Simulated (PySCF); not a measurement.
# C4H15PSi3: what the fields show

```xyz
23

C    -3.0001   -0.8026    0.3481
C    -2.8787    0.6027   -0.1799
C    -2.1133    0.8682   -1.4320
C    -1.5675    1.3447   -0.1113
Si   -0.0167    0.5775    0.6378
P     0.6648   -1.1379   -0.6202
Si    2.6536   -1.6033    0.2875
Si    4.1026    0.1909    0.5514
H    -3.1224   -0.7971    1.4303
H    -3.8640   -1.2988   -0.0922
H    -2.1105   -1.3795    0.1021
H    -3.7702    1.2013   -0.0184
H    -1.6145    0.0283   -1.8979
H    -2.4827    1.5995   -2.1368
H    -1.6562    2.4110    0.0670
H    -0.2666    0.0340    1.9783
H     1.0093    1.6272    0.7497
H     1.1665   -0.3619   -1.6440
H     2.3136   -2.2650    1.5551
H     3.1875   -2.6562   -0.5895
H     5.4956   -0.2565    0.6128
H     4.0198    1.1559   -0.5505
H     3.8453    0.9446    1.7817
```

Geometry: GFN2-xTB.

The calculation used PySCF 2.14.0, PBE0/pcSseg-1, SCF density, gas phase, non-relativistic.

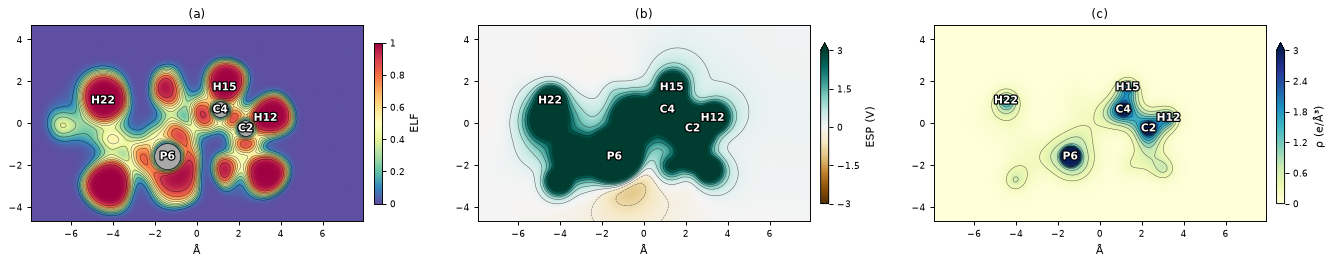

Figure 1. (a) electron localisation function; (b) molecular electrostatic potential; (c) total electron density on the plane of atoms C2, C4 and H15. Grey discs cover the atomic cores in the ELF map.

### What does the map show?

- The plane passes through C, P and H nuclei.
- C–C (1.51 Å): ρ at the midpoint is about 1.6 e/Å³; the ELF peaks at about 0.85 between the atoms: a covalent bond.
- C–H (1.09 Å): the density is about 2 e/Å³ at the midpoint; the ELF climbs to about 1 towards the hydrogen, as it does in any bond to H; an ordinary covalent bond to hydrogen.
- The ELF also peaks beside P6, away from the bonds: lone-pair regions.
- In this plane, outside the dense part of the molecule, the potential is most negative (−1.1 V) near P6.

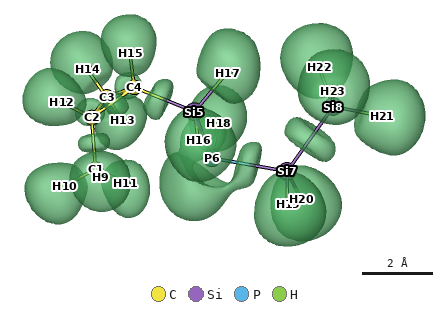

Figure 2. Isosurface of the electron localisation function at 0.8 (green), seen at a tilt. Only the valence region is drawn (cores and ρ < 0.01 e/Å³ removed).

### Identify the bonds, lone pairs and shells in this picture.

The ELF exceeds this value in four regions between bonded C–C atoms (shared pairs), one region between bonded C–Si atoms (shared pairs), one region between bonded Si–Si atoms (shared pairs), 15 regions around hydrogen nuclei and one region on P in which the atom's valence shell and bonds are merged. Profiles from the grid: C–C (1.49 Å): the ELF peaks at about 0.90 between the atoms; localised, covalent bonding. C–Si (1.89 Å): the ELF peaks at about 0.95 between the atoms, as expected for a covalent bond.

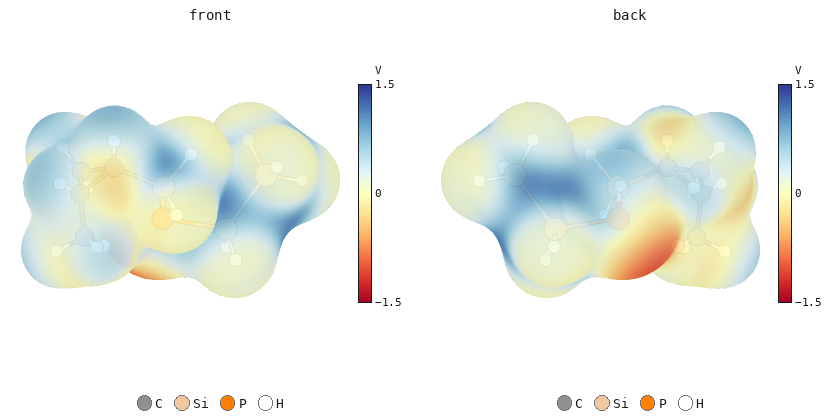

Figure 3. The electrostatic potential painted on the density surface at 0.002 e/bohr³, seen from the front and from behind; red is negative and blue positive.

### Where is the surface potential most negative and most positive?

The most negative region (about −1.0 V) lies over P6, the most positive (about +1.1 V) over Si5, Si7 and Si8.

The PBE0/pcSseg-1 NMR shielding run behind this (23 atoms in its input) took 3.3 min on one thread of Intel Xeon at 2.5 GHz, with a peak memory of 1.1 GiB. The host was shared with other jobs.
